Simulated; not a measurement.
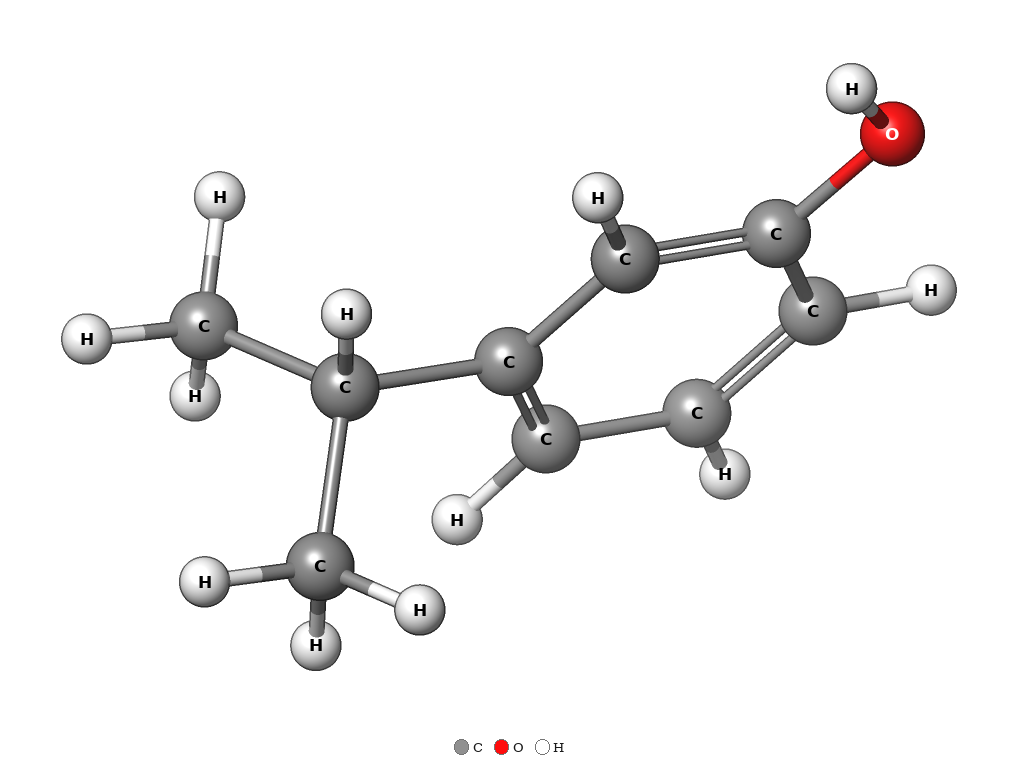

Starting geometry of the run.

The calculation was set up as follows.

```yaml
crystal:
  periodic: [false, false, false]
  atoms:
    - {symbol: C, position_ang: [0.282502, -1.114457, -2.189841]}
    - {symbol: C, position_ang: [0.156892, -1.314734, -0.682690]}
    - {symbol: C, position_ang: [-1.021660, -2.223461, -0.346888]}
    - {symbol: C, position_ang: [0.063748, 0.004110, 0.045798]}
    - {symbol: C, position_ang: [-0.993217, 0.881273, -0.179931]}
    - {symbol: C, position_ang: [-1.057699, 2.086381, 0.501586]}
    - {symbol: C, position_ang: [-0.080875, 2.443847, 1.415423]}
    - {symbol: C, position_ang: [0.975345, 1.574040, 1.645185]}
    - {symbol: O, position_ang: [1.918730, 1.949066, 2.545818]}
    - {symbol: C, position_ang: [1.042595, 0.364591, 0.962966]}
    - {symbol: H, position_ang: [-0.611421, -0.635245, -2.597290]}
    - {symbol: H, position_ang: [1.139314, -0.483479, -2.435246]}
    - {symbol: H, position_ang: [0.406228, -2.074786, -2.697291]}
    - {symbol: H, position_ang: [1.070335, -1.810287, -0.334509]}
    - {symbol: H, position_ang: [-1.099820, -2.388680, 0.729723]}
    - {symbol: H, position_ang: [-1.963631, -1.784385, -0.685540]}
    - {symbol: H, position_ang: [-0.911545, -3.194587, -0.836637]}
    - {symbol: H, position_ang: [-1.770682, 0.624889, -0.890396]}
    - {symbol: H, position_ang: [-1.884967, 2.763208, 0.318972]}
    - {symbol: H, position_ang: [-0.121364, 3.382878, 1.953403]}
    - {symbol: H, position_ang: [2.586662, 1.260643, 2.607657]}
    - {symbol: H, position_ang: [1.874543, -0.310827, 1.149747]}
basis:
  gaussian: {orbitals: def2-SVP}
hamiltonian: {xc: {name: PBE}}
md: {timestep: 0.5 fs, n_steps: 20, ensemble: nve, temperature: 1500, initial_velocities: maxwell_boltzmann, seed: 901}
```

Command:

```sh
dft run in.yaml --threads 4 --pin off --events-out ev --progress --plain --max-ram 46080MiB --backend cuda --devices 0, --max-vram 37GiB
```

What the program printed (its end):

```
mean field -11550.70433272 eV, -424.4805548788 hartree, gradient 2.5e-5 eV, S^2 0.000000; 1 other end points of the search recorded, 0 dependent functions left out
the calculation of the forces begins
reference -11550.70437408 eV, -424.4805563989 hartree; 37, 37 occupied and 163, 163 virtual orbitals, 2261 factors
md step    20: t =    10.00 fs  T =   722.3 K  F+E_penalty+E_count = -11550.70433272 eV  E_kin = 1.867239 eV  conserved = -11548.83709382 eV  (35 SCF iters)
Total energy: -11550.70437408 eV, -424.4805563989 hartree
Atom 0 at     0.254138    -1.079484    -2.241221 Å, force     2.672854    -0.601454     2.478869 eV/Å
Atom 1 at     0.162801    -1.309692    -0.565650 Å, force     1.678682    -0.765663    -2.321471 eV/Å
Atom 2 at    -1.047266    -2.207794    -0.352788 Å, force     0.043777     0.843668    -0.431819 eV/Å
Atom 3 at     0.101936     0.039554    -0.011156 Å, force    -0.444504    -0.325402     1.747504 eV/Å
Atom 4 at    -1.013254     0.828973    -0.210437 Å, force     0.644391     1.427305    -0.186761 eV/Å
Atom 5 at    -1.081165     2.085163     0.480795 Å, force     0.231291    -1.677261    -0.459586 eV/Å
Atom 6 at    -0.009926     2.401681     1.328372 Å, force    -1.534175     0.612678     0.908510 eV/Å
Atom 7 at     0.959482     1.482646     1.725292 Å, force     1.146551     2.600137    -0.405475 eV/Å
Atom 8 at     1.938152     2.028752     2.577387 Å, force    -1.796025    -0.139151    -0.966200 eV/Å
Atom 9 at     1.036188     0.341746     0.963760 Å, force     1.252143     0.048934     0.901443 eV/Å
Atom 10 at    -0.746480    -0.851025    -2.286796 Å, force    -3.172183     0.761712    -1.160640 eV/Å
Atom 11 at     0.810466    -0.108521    -2.531613 Å, force    -0.166427    -1.672305     0.185126 eV/Å
Atom 12 at     0.407697    -2.061377    -2.771301 Å, force     0.400888     0.851867     0.035792 eV/Å
Atom 13 at     1.055250    -1.724859    -0.018306 Å, force    -0.158102    -0.470512    -1.082789 eV/Å
Atom 14 at    -1.141100    -2.726319     0.591765 Å, force    -0.008540     0.049293     1.037353 eV/Å
Atom 15 at    -1.951091    -1.632556    -0.601644 Å, force    -0.427039    -0.024561     0.260211 eV/Å
Atom 16 at    -0.993769    -2.984487    -1.086707 Å, force     0.004882    -1.155341    -0.958408 eV/Å
Atom 17 at    -1.460343     0.443551    -1.131852 Å, force    -1.629326     0.718827     0.169713 eV/Å
Atom 18 at    -2.008542     2.659052     0.489500 Å, force    -0.006608     0.666995    -0.440030 eV/Å
Atom 19 at     0.022841     3.361717     1.841001 Å, force    -0.209530     0.449868     0.239861 eV/Å
Atom 20 at     2.503309     1.323404     2.863464 Å, force     0.962644    -1.105173     0.403190 eV/Å
Atom 21 at     1.963125    -0.198477     1.075111 Å, force     0.514358    -1.094460     0.045608 eV/Å
Dipole moment:     0.113933    -0.303599     0.026444 e Å
```

The run converged.

The run behind this (22 atoms in its input) took 47 s on one NVIDIA H100 GPU, with 4 threads of AMD EPYC 7R13. The host and GPU were shared, and the program was a development build.
